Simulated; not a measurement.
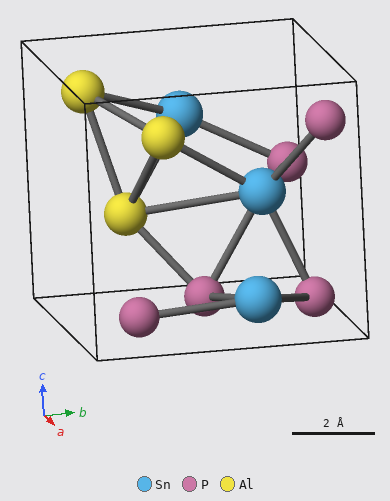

Starting frame of a dynamics run of an amorphous cell of composition Al$_{3}$Sn$_{3}$P$_{5}$ (11 atoms in the cell). The picture is a ball-and-stick view of the simulation cell, seen slightly off an axis. Bonds to atoms that aren't drawn are left out.

Level of theory: DFT, PAW plane waves, PBE.

Input file:
```yaml
crystal:
  lattice:
    - [6.030253, 1.019334, -0.405601]
    - [-1.280496, 6.780026, -0.678684]
    - [-0.896574, 0.5407, 6.258672]
  atoms:
    - { symbol: Sn, position: [0.906257, 0.621861, 0.16188] }
    - { symbol: Sn, position: [0.013526, 0.564511, 0.669705] }
    - { symbol: Sn, position: [0.493839, 0.747844, 0.471067] }
    - { symbol: P, position: [0.817843, 0.202339, 0.107739] }
    - { symbol: P, position: [0.829325, 0.917574, 0.815561] }
    - { symbol: P, position: [0.378673, 0.542627, 0.052443] }
    - { symbol: Al, position: [0.577706, 0.375188, 0.732205] }
    - { symbol: Al, position: [0.186516, 0.175645, 0.833904] }
    - { symbol: Al, position: [0.232604, 0.301, 0.357983] }
    - { symbol: P, position: [0.502133, 0.919253, 0.047931] }
    - { symbol: P, position: [0.063199, 0.940519, 0.463998] }
kpoints:
  mp_grid: { grid: [3, 2, 3] }
magnetization:
  spin_polarized: false
scf:
  occupations: { method: fermi_dirac, width: 0.05 }
hamiltonian:
  pseudopotentials: { kind: paw }
  xc: pbe
basis:
  ecutwfc: 420
md:
  timestep: 1.0
  n_steps: 30
  ensemble: nvt_langevin
  temperature: 300.0
  initial_velocities: maxwell_boltzmann
  seed: 281370
```

Run as
```bash
dft run input.yaml --threads 2 --pin off --max-ram 2560MiB --backend cpu --events-out ev --progress --plain --runs-dir out
```

Question: Predict how the run goes.

Answer: The mean temperature in the second half is 717 K (standard deviation 80 K). That is above the set 300 K, because the structure releases potential energy faster than the thermostat removes it. The potential energy still changes at the end, so equilibrium isn't shown. The potential energy in the second half lies on average 47.0 meV per atom below the first frame. In the second half of the run the atoms are, in the root-mean-square, this far from where they began (common drift taken out): P 0.17 Å, Al 0.08 Å, Sn 0.06 Å. The run lasts only 30 fs, too short to tell vibration from diffusion.

Along the run (each row but the first and the last is the mean over the interval that it begins):

```json
{"time (fs)": "0.0", "potential energy (meV/atom)": "0.0", "T (K)": "273"}
{"time (fs)": "3.0", "potential energy (meV/atom)": "-3.3", "T (K)": "304"}
{"time (fs)": "6.0", "potential energy (meV/atom)": "-6.9", "T (K)": "328"}
{"time (fs)": "9.0", "potential energy (meV/atom)": "-12.1", "T (K)": "397"}
{"time (fs)": "12.0", "potential energy (meV/atom)": "-18.5", "T (K)": "495"}
{"time (fs)": "15.0", "potential energy (meV/atom)": "-26.2", "T (K)": "573"}
{"time (fs)": "18.0", "potential energy (meV/atom)": "-35.5", "T (K)": "697"}
{"time (fs)": "21.0", "potential energy (meV/atom)": "-45.3", "T (K)": "737"}
{"time (fs)": "24.0", "potential energy (meV/atom)": "-55.2", "T (K)": "745"}
{"time (fs)": "27.0", "potential energy (meV/atom)": "-64.9", "T (K)": "806"}
{"time (fs)": "30.0", "potential energy (meV/atom)": "-70.9", "T (K)": "795"}
```

The paths of the atoms, magnified 2 times:

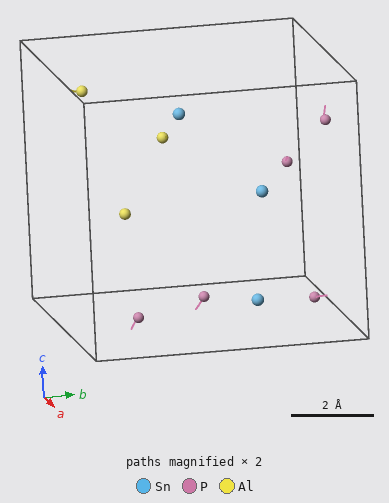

Limits of the set-up: the k-point mesh may be coarse for a cell with partly filled bands; the periodic images lie only 6.1 Å apart, so the values are limited by the cell's size.

Cost: 3.7 min on 2 threads of Arm Neoverse N1, on a shared host, peak memory 0.68 GiB.
